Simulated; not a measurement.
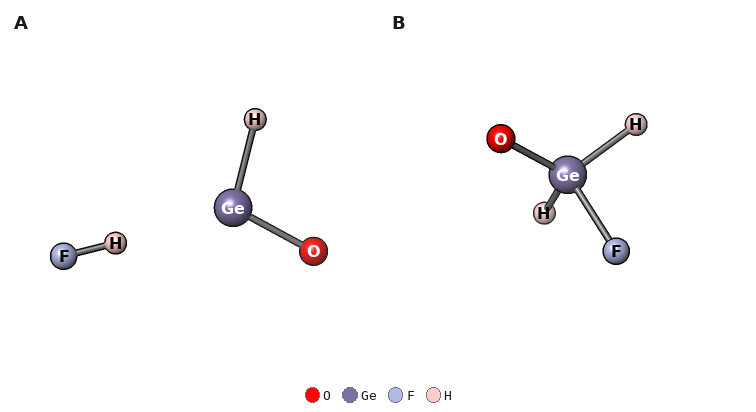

2 stationary structures of one formula. The species has charge −1 and is a spin singlet. Geometries: PBE0-D4/def2-TZVPD. Electronic energies: RHF-CCSD(T) (frozen core)/def2-TZVPPD, without zero-point energy. No frequency run is at hand to confirm each as a minimum.

Which is lowest in energy, and by how much?

B is lowest (Cs); A lies 125.9 kJ/mol above it (Cs).

Timing: of two timed runs behind this (CCSD(T)/def2-TZVPPD; inputs of 5 atoms), the shorter took 48 s of wall time and the longer 49 s, on 2 threads of Intel Xeon Platinum 8259CL. The hosts were shared, and the program was a development build.
